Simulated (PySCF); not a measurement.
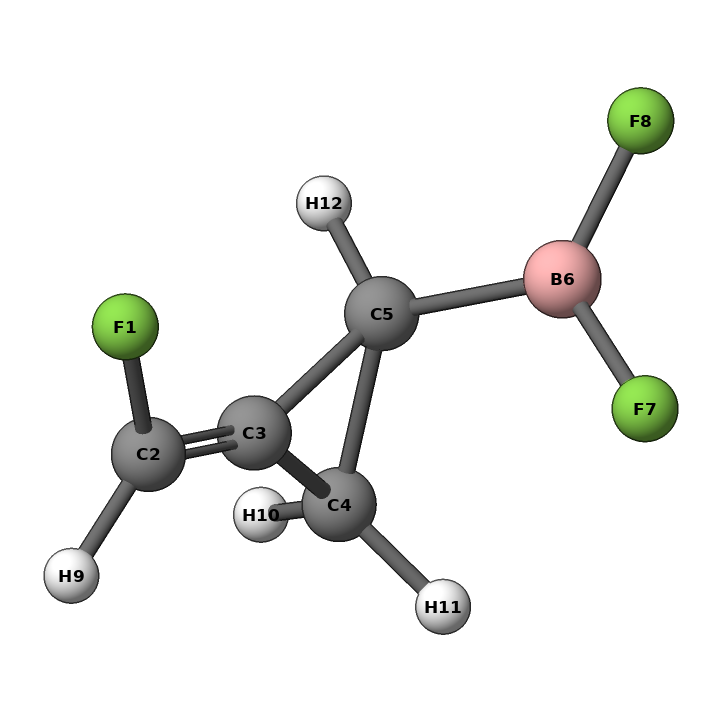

The questions are on IAO charges. The computed structure is the end point of a PBE0-D3(BJ)/def2-SVP optimisation. No frequency run is at hand to confirm it as a minimum. Method: PBE0/pcSseg-1, gas phase (PySCF 2.14.0).

**Which atom carries the highest charge (most positive or least negative)?**

B6 (0.74 e).

**And the lowest?**

C5 (−0.33 e).

List the IAO charges.

| atom | value (e) |
| --- | --- |
| F1 | −0.26 |
| C2 | 0.13 |
| C3 | −0.05 |
| C4 | −0.26 |
| C5 | −0.33 |
| B6 | 0.74 |
| F7 | −0.32 |
| F8 | −0.31 |
| H9 | 0.16 |
| H10 | 0.16 |
| H11 | 0.16 |
| H12 | 0.17 |

The PBE0/pcSseg-1 NMR shielding run behind this (12 atoms in its input) took 24 s of wall time on one thread (processor not recorded).
